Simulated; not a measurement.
**What Sc (model cell, started as body-centred cubic) distorts into**

Aim: this structure of Sc (model cell, started as body-centred cubic) is to be tested for unstable modes, and one is followed downhill.

Calculated with an electronic-structure code; DFT PBEsol, scalar-relativistic, plane waves, PAW; PAW set soft_1.

This is not the structure that Sc takes at ambient pressure and room temperature (hexagonal, No. 194); it is a model or a phase of other conditions.

## 1. The starting structure

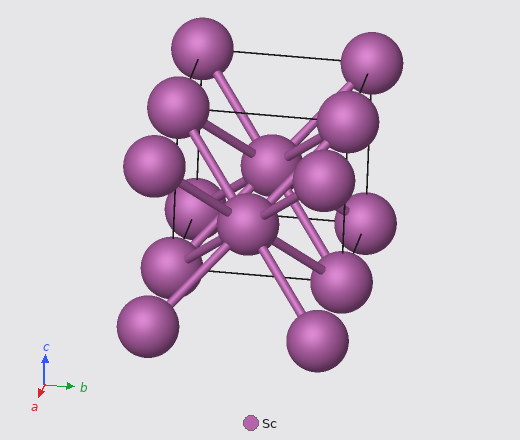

The cell as given, slightly off an axis (scandium purple). 2×1×1 cells are drawn. This picture shows the conventional cell, with its axes. Some periodic images of atoms are drawn too.

## 2. Phonons on a q mesh

The cell comes from relaxations at this level that are not shown. Stability and thermal properties need the whole zone. Linear response on a 4×4×4 q mesh gives force constants as far as a supercell of that size would.

Contents of input.yaml:

```yaml
crystal:
  lattice:
    - [-1.8132278844, 1.8132278844, 1.8132278844]
    - [1.8132278844, -1.8132278844, 1.8132278844]
    - [1.8132278844, 1.8132278844, -1.8132278844]
  atoms:
    - { symbol: Sc, position: [0.0, 0.0, 0.0] }
kpoints:
  mp_grid: { grid: [16, 16, 16] }
hamiltonian:
  xc: pbesol
  pseudopotentials: { kind: paw, paw: { folder: soft_1 }, xc_functional: pbe }
scf:
  occupations: { method: methfessel_paxton, width: 0.2 }
output:
  eigenvalues: true
phonons:
  method: dfpt
  qmesh: [4, 4, 4]
  temperatures: { t_max: 1000, t_step: 50 }
  qpath:
    path:
      - [[0.0, 0.0, 0.0], [0.5, -0.5, 0.5], [0.0, 0.0, 0.5], [0.0, 0.0, 0.0], [0.25, 0.25, 0.25], [0.5, -0.5, 0.5]]
      - [[0.25, 0.25, 0.25], [0.0, 0.0, 0.5]]
    npoints: 10
```

Launch:

```bash
$ dft run input.yaml --threads 8 --pin off --max-ram 16384MiB --backend cpu --events-out ev --progress --plain --runs-dir out
```

Numbers of over 12 decimals in the logs are rounded to 6 here.

Log:

```text
Engine: dft, aarch64-unknown-linux-gnu
Pseudopotentials: kind: paw
Pseudopotential: Sc, paw, valence charge 11, recommended cutoff 420 eV (normal), soft_1/Sc.paw
Functional definition: PBEsol
  exchange = pbesol_x
  correlation = pbesol_c
Crystal: 1 atoms, lattice volume = 23.846 Å³
Basis set: ecut = 420 eV, 459 PW (Γ), exchange–correlation on 48×48×48 points (8 copies of the dense FFT grid, shifted against one another)
Bands: 10, of which v1, the nominal top of the filled ones, is band 6 counted from 1 (5 counted from 0)
Symmetry: 48 space group operations
k-points: 145 of 4096
Non-local potential: Sc, projectors of the file, l = 0: 3, l = 1: 2, l = 2: 3, l = 3: 1
PAW form: soft (Blöchl's): semilocal exchange-correlation on the pseudo side does not see the compensation charge
PAW frozen core: Sc, regenerated for the run's functional, and the local potential with it (the file was generated under x = pbe(κ = 0.804, μ = 0.219515), c = pbe(β = 0.066725))
PAW one-centre angular grid: Sc, 590 points (default); XC on 64 Gauss nodes
Initial density: superposition of atomic densities (chi_scale 0.1, normalization cell)
Initial wavefunctions: pseudopotential atomic-orbital guess
Functional: x = pbesol(κ = 0.804, μ = 0.123457), c = pbesol(β = 0.046)
SCF iter   1: F=—  HF=-2111.346096 eV  |F-HF|=—  |Δ(HF+E_count)|=         —  Δρ=2.91e-2  dr2=2.59e-1  ethr=3.10e-3  ⟨swp⟩=4.1  Hψ=6962  notcnv=0
preconditioner: auto → none  [metal: Δε(μ)=0.016 eV  Ē_g=4.239 eV  σ=0.200 eV  W_gap=0.07  n_scr=0 (ndim 8)  ℏωp=13.2 eV  f_vac=0.000  D(μ)=2.44/eV (n_scr^D=42)]
SCF iter   2: F=—  HF=-2111.262316 eV  |F-HF|=—  |Δ(HF+E_count)|=   8.38e-2  S|Δr|=    0.00e0  Δρ=7.96e-3  dr2=8.13e-3  ethr=2.35e-3  ⟨swp⟩=2.9  Hψ=3747  notcnv=0  defer=19
SCF iter   3: F=—  HF=-2111.260035 eV  |F-HF|=—  |Δ(HF+E_count)|=   2.28e-3  S|Δr|=    0.00e0  Δρ=3.36e-3  dr2=1.84e-3  ethr=7.40e-5  ⟨swp⟩=2.6  Hψ=2249  notcnv=0  defer=19
SCF iter   4: F=—  HF=-2111.259840 eV  |F-HF|=—  |Δ(HF+E_count)|=   1.95e-4  S|Δr|=    0.00e0  Δρ=1.44e-3  dr2=3.24e-4  ethr=1.67e-5  ⟨swp⟩=1.0  Hψ=1431  notcnv=0  defer=19
SCF iter   5: F=—  HF=-2111.259789 eV  |F-HF|=—  |Δ(HF+E_count)|=   5.12e-5  S|Δr|=    0.00e0  Δρ=3.11e-4  dr2=1.43e-5  ethr=2.95e-6  ⟨swp⟩=1.1  Hψ=1481  notcnv=0  defer=19
SCF iter   6: F=—  HF=-2111.259787 eV  |F-HF|=—  |Δ(HF+E_count)|=   2.12e-6  S|Δr|=    0.00e0  Δρ=3.52e-5  dr2=1.72e-7  ethr=1.30e-7  ⟨swp⟩=1.6  Hψ=1736  notcnv=0  defer=19
SCF iter   7: F=—  HF=-2111.259789 eV  |F-HF|=—  |Δ(HF+E_count)|=   2.59e-6  S|Δr|=    0.00e0  Δρ=2.17e-6  dr2=6.46e-10  ethr=1.56e-9  ⟨swp⟩=2.0  Hψ=2126  notcnv=0  defer=19
SCF iter   8: F=-2111.259789 eV  HF=-2111.259789 eV  |F-HF|=9.09e-13  |Δ(HF+E_count)|=  1.06e-10  S|Δr|=    0.00e0  Δρ=6.75e-8  dr2=7.12e-13  ethr=1.00e-12  ⟨swp⟩=3.5  Hψ=5982  notcnv=0
SCF 1 converged in 8 iterations: F = -2111.259789 eV  dr2 = 7.12e-13
  greatest PAW one-centre occupation: 0.998 electrons in one spin orbital (limit 2), on the Sc atom at site 0 (counted from 0), in its partial waves of l = 0
NSCF: frozen V_eff on 145 k-points
NSCF: frozen V_eff on 349 k-points
DFPT response loops at q = (0, 0, 0) (fractional): preconditioner auto → Kerker (q_TF=auto, 2.398 Å⁻¹) (partly filled bands, converged f_vac=0.000); β = 1.00, the filter's whole step (`scf.mixing.beta` (0.50) is not read by the response loops under this deck's `scf.mixing.preconditioner`; to damp them name `kerker` or `kerker_dos`, under which they read `scf.mixing.beta`, and type it under 1.00, their step now; both keys bind the ground state too); Broyden in place of MSR1
NSCF: frozen V_eff on 4352 k-points
DFPT response loops at q = (0, 0, 0.25) (fractional): mixed as the last ones told, above
NSCF: frozen V_eff on 2196 k-points
DFPT response loops at q = (0, 0, -0.5) (fractional): mixed as the last ones told, above
NSCF: frozen V_eff on 8192 k-points
DFPT response loops at q = (0, 0.25, 0.25) (fractional): mixed as the last ones told, above
NSCF: frozen V_eff on 1178 k-points
DFPT response loops at q = (0.25, 0.25, 0.25) (fractional): mixed as the last ones told, above
NSCF: frozen V_eff on 2320 k-points
DFPT response loops at q = (0.25, 0.25, -0.25) (fractional): mixed as the last ones told, above
NSCF: frozen V_eff on 4352 k-points
DFPT response loops at q = (0.25, -0.5, -0.5) (fractional): mixed as the last ones told, above
NSCF: frozen V_eff on 698 k-points
DFPT response loops at q = (-0.5, -0.5, -0.5) (fractional): mixed as the last ones told, above
SCF converged after 8 iterations
Stability not checked: this state was not tested for a lower state beside it, because cold or Methfessel-Paxton smearing, or corrected tetrahedra, fill the levels in a way that the test cannot read (fill_not_monotonic; see scf.lower_state_search)
Free energy (F): -2111.259789 eV
Harris-Foulkes:  -2111.259789 eV  (|F-HF|=9.09e-13)
Internal energy: -2111.258022 eV  (E = F + TS)
E sigma→0 (E₀):  -2111.259348 eV
Entropy (-TS):   -0.001767 eV (-1.767 meV/atom)
Fermi energy:    9.515408 eV
--- Per-component energies (eV) ---
  E_band       = -165.779950
  E_kinetic    = 206.380007
  E_local      = -833.146576  (includes V_loc(G=0)·N_el)
  E_nonlocal   = 144.425195
  E_hartree    = 296.847029
  E_xc         = -84.437507
  E_vxc        = -104.214826  (∫ρ·V_xc dr)
  E_paw        = -967.207120  (= ΣΔE_a)
  E_vpaw       = -172.917852  (= ΣTr[D̂ρ^β])
  E_aug_tail   = 0.000041  (compensation charges beyond the density's cutoff)
  E_ewald      = -874.248116
  E_core_change = 0.129025  (= ΣΔE_core)
  E_smearing   = -0.001767  (= −TS)
  E_closure    = 0.000000  (closes the sum)
  Σ components = -2111.259789   (vs F -2111.259789, Δ=0.00e0)
--- Band table (eV; the first three rows and the last of 145) ---
  k-point 0: bands = ["-39.7836", "-18.2531", "-18.2531", "-18.2531", "4.2090", "10.9937", "10.9937", "10.9937", "12.4911", "12.4911"]
  k-point 1: bands = ["-39.7808", "-18.2709", "-18.2587", "-18.2532", "4.3167", "10.9385", "10.9735", "11.0746", "12.4248", "12.4939"]
  k-point 2: bands = ["-39.7727", "-18.3210", "-18.2744", "-18.2534", "4.6325", "10.7859", "10.8830", "11.3124", "12.2881", "12.5052"]
  k-point 144: bands = ["-39.6556", "-18.5646", "-18.5646", "-18.5646", "8.2232", "8.2232", "13.5407", "13.5407", "13.5407", "15.8573"]
--- Phonons (Γ-DFPT): 1 representative perturbation + reference (Σ response iterations 3) ---
  ASR residual: 9.252e-6 → 0.000e0 eV/Å²; symmetrization residual: 6.821e-13 eV/Å²
  ASR residual per site (eV/Å²): 9.25e-6
  Γ frequencies (cm⁻¹): 0.00 0.00 0.00
--- Phonons (arbitrary-q DFPT): 8 irreducible q on the 4×4×4 mesh ---
  q = [0.0000, 0.0000, 0.0000] (star 1, of the zone-centre solve; hermiticity 1.37e-8, symmetrization 7.37e-8): 0.00 0.00 0.00
  q = [0.0000, 0.0000, 0.2500] (star 12, 2 solved perturbations in 3336 linear systems a pass and spin channel, the states on 2176 of 4096 k-point pairs; hermiticity 2.60e-13, symmetrization 5.47e-13): -54.93 84.16 140.14
  q = [0.0000, 0.0000, -0.5000] (star 6, 2 solved perturbations in 1719 linear systems a pass and spin channel, the states on 1098 of 4096 k-point pairs; hermiticity 1.19e-13, symmetrization 1.58e-13): -96.88 134.88 190.85
  q = [0.0000, 0.2500, 0.2500] (star 24, 2 solved perturbations in 6272 linear systems a pass and spin channel, the states on 4096 of 4096 k-point pairs; hermiticity 1.65e-7, symmetrization 9.94e-14): -63.27 149.18 188.77
  q = [0.2500, 0.2500, 0.2500] (star 2, 1 solved perturbation on 589 of 4096 k-point pairs; hermiticity 9.87e-14, symmetrization 5.40e-13): 158.37 158.37 158.37
  q = [0.2500, 0.2500, -0.2500] (star 6, 2 solved perturbations in 1808 linear systems a pass and spin channel, the states on 1160 of 4096 k-point pairs; hermiticity 2.92e-13, symmetrization 3.41e-13): 69.81 128.75 128.75
  q = [0.2500, -0.5000, -0.5000] (star 12, 2 solved perturbations in 3336 linear systems a pass and spin channel, the states on 2176 of 4096 k-point pairs; hermiticity 2.05e-13, symmetrization 4.62e-13): 98.29 178.96 208.27
  q = [-0.5000, -0.5000, -0.5000] (star 1, 1 solved perturbation on 349 of 4096 k-point pairs; hermiticity 3.19e-14, symmetrization 4.16e-13): 222.79 222.79 222.79
  sum rule: each row above includes the acoustic sum rule's correction from the zone centre's row sums; it moved no ω² by more than (0.24 cm⁻¹)²
  mesh force constants: q→R imaginary residual 0.00e0; ASR residual 9.252e-6 → 0.000e0 eV/Å²; symmetrization residual 2.220e-15 eV/Å²
  interpolated dispersion: 62 rows × 3 modes
  density of states and harmonic sums: on the 24×24×24 q-mesh, interpolated from the force constants of a 4×4×4 supercell (no non-analytic term)
  largest difference from the sums on the solved wave vectors: F 2.75e-2 eV, S 3.25e-5 and C_V 7.84e-6 eV/K
  zero-point energy: 0.021216 eV/cell   skipped modes (ω ≤ 0): 243, of them read as no rigid motion or as one in doubt: 240 (6.448e-1 modes/cell left out, lowest -96.88 cm⁻¹)   left out of the sums: 2.15e-1 of the cell's modes: C_V's classical limit lies that fraction below 3 k_B per atom; for a crystal, a wire or a layer, F and S can be off by more, and a phonons.interpolated_qmesh denser along its periods is the remedy for the sampling
```

It took 49 s on 8 threads of Arm Neoverse V2, shared host; peak memory 2.4 GiB.

Numbers from this step:

| Quantity | Value |
| --- | --- |
| volume per atom | 23.85 Å³ |
| gap on the k-mesh | 0 eV |
| sum-rule residual before enforcement | 9.25e-6 eV/Å² |
| lowest frequency on the path | -96.88 cm⁻¹ |
| highest frequency on the path or at a solved wavevector | 222.8 cm⁻¹ |
| lowest mode on the q mesh (acoustic modes at Γ apart) | -96.88 cm⁻¹ |

Frequencies (cm⁻¹) solved at each irreducible wavevector; negative means imaginary. Frequencies by wavevector, by row:

```
q in reciprocal lattice units  star  mode 1  mode 2  mode 3
                        0 0 0     1       0       0       0
                     0 0 0.25    12   -54.9    84.2   140.1
                     0 0 -0.5     6   -96.9   134.9   190.8
                  0 0.25 0.25    24   -63.3   149.2   188.8
               0.25 0.25 0.25     2   158.4   158.4   158.4
              0.25 0.25 -0.25     6    69.8   128.8   128.8
               0.25 -0.5 -0.5    12    98.3     179   208.3
               -0.5 -0.5 -0.5     1   222.8   222.8   222.8
```

Interpolated from a 4×4×4 q mesh. The phonon branches at the labelled points (cm⁻¹):

| point | branch 1 | branch 2 | branch 3 |
| --- | --- | --- | --- |
| Γ | 0 | 0 | 0 |
| H | 223 | 223 | 223 |
| N | -97 | 135 | 191 |
| Γ | 0 | 0 | 0 |
| P | 158 | 158 | 158 |
| H | 223 | 223 | 223 |
| jump to P | 158 | 158 | 158 |
| N | -97 | 135 | 191 |

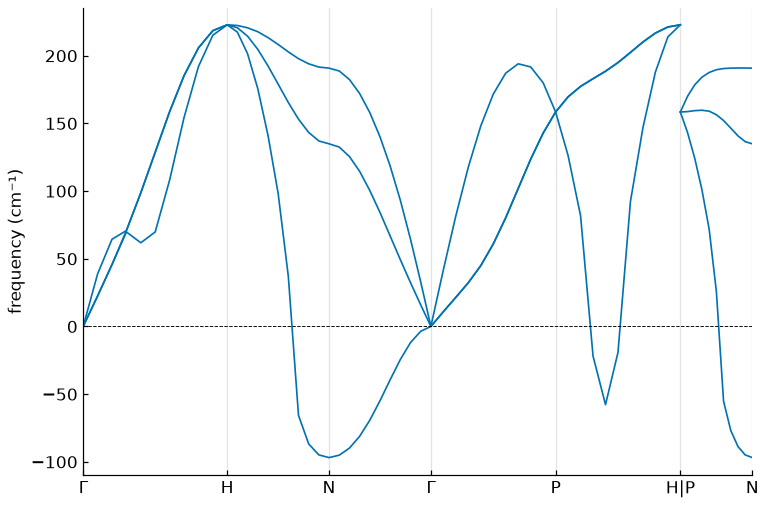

Phonon branches along the path.

Symmetry leaves 8 wavevectors to solve. The lowest mode among them, the acoustic zeros apart, lies at q = (0, 0, -0.5) and is imaginary, 96.9i cm⁻¹, so the energy falls along it.

## 3. The mode frozen in, largest atomic shift 0 Å

The mode followed lies at q = (0, 0, -0.5) with frequency 96.9i cm⁻¹, the softest among the wavevectors solved. At small amplitude the distorted cell has space group no. 63 by a symmetry search on the positions. The undistorted cell that holds it gives the zero of energy on the same k mesh.

System of this step: Sc (model cell, started as body-centred cubic). Symmetry: Im-3m, No. 229, cubic system. The conventional cell has a = 3.626 Å, b = 3.626 Å, c = 3.626 Å, α = 90.00°, β = 90.00°, γ = 90.00°. Nearest to Sc lie 8 Sc at 3.14 Å.

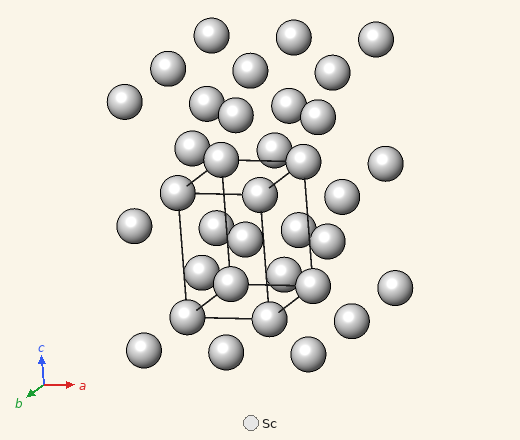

The cell of this step (scandium white). 2×2×2 cells are drawn. Some periodic images of atoms are drawn too.

input.yaml, the sections that differ from step 2:

```yaml
crystal:
  lattice:
    - [-1.8132278844, 1.8132278844, 1.8132278844]
    - [1.8132278844, -1.8132278844, 1.8132278844]
    - [3.6264557688, 3.6264557688, 0.0]
  atoms:
    - { symbol: Sc, position: [0.0, 0.0, 0.0] }
    - { symbol: Sc, position: [0.5, 0.5, 0.5] }
kpoints:
  mp_grid: { grid: [14, 14, 8] }
output:
  forces: true
  stress: true
  eigenvalues: true
# hamiltonian, scf: as in step 2
# phonons: removed
```

Log:

```text
[...]
Crystal: 2 atoms, lattice volume = 47.692 Å³
Basis set: ecut = 420 eV, 935 PW (Γ), exchange–correlation on 48×48×72 points (8 copies of the dense FFT grid, shifted against one another)
Bands: 15, of which v1, the nominal top of the filled ones, is band 11 counted from 1 (10 counted from 0)
Symmetry: 16 space group operations
[...]
k-points: 285 of 1568
[...]
--- Band table (eV; the first three rows and the last of 285) ---
  k-point 0: bands = [... 7 lower, -18.2530, 4.2090, 7.6710, 9.7686, 10.0333, 10.9936, 10.9937, 10.9937]
  k-point 1: bands = [... 7 lower, -18.2533, 4.3168, 7.5360, 9.8085, 9.9695, 10.9385, 10.9734, 11.0747]
  k-point 2: bands = [... 7 lower, -18.2535, 4.6325, 7.1153, 9.9246, 9.9343, 10.7860, 10.8830, 11.3124]
  k-point 284: bands = [... 7 lower, -18.4124, 8.5634, 8.5634, 8.8967, 8.8967, 11.0790, 11.0790, 11.5257]
[key lines of the parts left out:]
SCF converged after 6 iterations
Free energy (F): -4222.519845 eV
Fermi energy:    9.515629 eV
P = ⅓ Tr σ = 0.0014 GPa (0.014 kbar)
```

Run time: 1.3 s. Hardware: 8 threads; peak memory 0.48 GiB.

Numbers from this step:

```
pressure                         : 0.001411 GPa
energy from the undistorted cell : 0 meV/atom
```

The run ends at a pressure of 0.00 GPa.

## 4. The mode frozen in, largest atomic shift 0.32 Å

The atoms are moved along the unstable eigenvector, the largest shift by 0.32 Å, with the cell fixed.

Changes to input.yaml since step 3:

```diff
@@ -6,4 +6,4 @@
   atoms:
-    - { symbol: Sc, position: [0.0, 0.0, 0.0] }
-    - { symbol: Sc, position: [0.5, 0.5, 0.5] }
+    - { symbol: Sc, position: [-0.0623954032, 0.0623954032, 0.0] }
+    - { symbol: Sc, position: [0.5623954032, 0.4376045968, 0.5] }
 kpoints:
```

Log:

```text
[...]
Crystal: 2 atoms, lattice volume = 47.692 Å³
Basis set: ecut = 420 eV, 935 PW (Γ), exchange–correlation on 48×48×72 points (8 copies of the dense FFT grid, shifted against one another)
Bands: 15, of which v1, the nominal top of the filled ones, is band 11 counted from 1 (10 counted from 0)
Symmetry: 8 space group operations
[...]
k-points: 285 of 1568
[...]
--- Band table (eV; the first three rows and the last of 285) ---
  k-point 0: bands = [... 7 lower, -18.2060, 4.2129, 7.6915, 9.9053, 10.0416, 10.7561, 11.2494, 11.4006]
  k-point 1: bands = [... 7 lower, -18.2114, 4.3212, 7.5535, 9.9069, 9.9832, 10.6931, 11.1816, 11.4994]
  k-point 2: bands = [... 7 lower, -18.2169, 4.6382, 7.1288, 9.9302, 9.9475, 10.5310, 10.9818, 11.7662]
  k-point 284: bands = [... 7 lower, -18.3309, 8.1668, 8.1668, 9.4093, 9.4093, 11.1164, 11.1164, 11.5272]
[key lines of the parts left out:]
SCF converged after 6 iterations
Free energy (F): -4222.580595 eV
Fermi energy:    9.438755 eV
P = ⅓ Tr σ = -0.0953 GPa (-0.953 kbar)
```

Wall time 1.2 s (8 threads); peak memory 0.49 GiB.

Numbers from this step:

```
pressure                         : -0.09528 GPa
energy from the undistorted cell : -29.66 meV/atom
```

The energy, extrapolated to zero smearing, is -29.66 meV/atom against the undistorted cell.

The run ends at a pressure of -0.10 GPa, with forces up to 0.075 eV/Å.

## 5. Energy along the mode, all amplitudes (two of the runs are shown above)

An imaginary frequency means negative curvature, so the energy should fall and then rise again as anharmonic terms take over.

This step gave:

* depth at the lowest point sampled: 29.66 meV/atom
* largest atomic shift at that point: 0.32 Å

The energy from the parent by largest atomic shift:

| largest atomic shift (Å) | energy from the parent (meV/atom) |
| --- | --- |
| 0.000 | 0 |
| 0.040 | -1.20 |
| 0.080 | -4.85 |
| 0.140 | -14.3 |
| 0.220 | -27.2 |
| 0.320 | -29.7 |
| 0.450 | 0.735 |
| 0.600 | 91.8 |

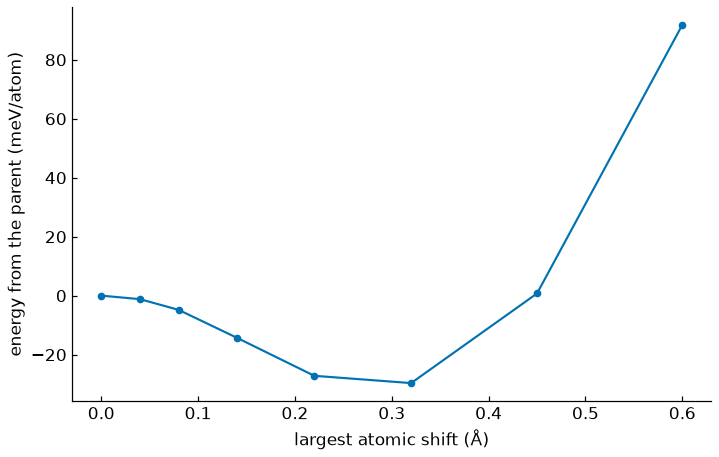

Energy from the parent, plotted against largest atomic shift.

Displacement at unit largest shift by atom:

| atom | x (Å) | y (Å) | z (Å) | size |
| --- | --- | --- | --- | --- |
| Sc1 | 0.707 | -0.707 | 0.000 | 1.000 |
| Sc2 | -0.707 | 0.707 | 0.000 | 1.000 |

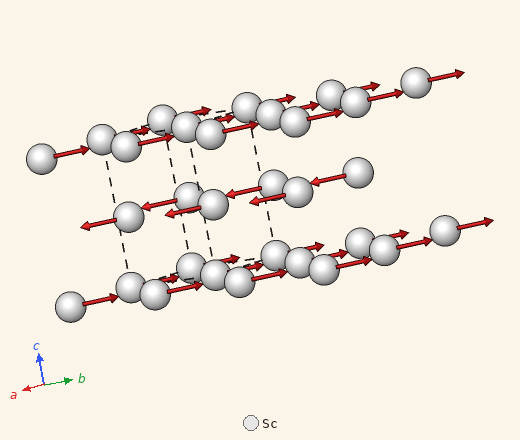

Displacement at unit largest shift as arrows, the longest 1.000 Å. 2×3×1 cells are drawn. Some periodic images of atoms are drawn too.

The lowest of the steps tried is at 0.32 Å, 29.7 meV/atom below the parent; the bottom of the well need not coincide with a step.

(Continued in part 2 of 2.)

[Logs are printed without paths, hosts, clocks, repeated set-up lines and the standing remarks that a program may print on its own settings, such as how far it seeks lower states.]

[Hosts, paths, dates, database ids (printed as entryN), source tags and the programs' standing remarks are cut or masked in the printed files.]
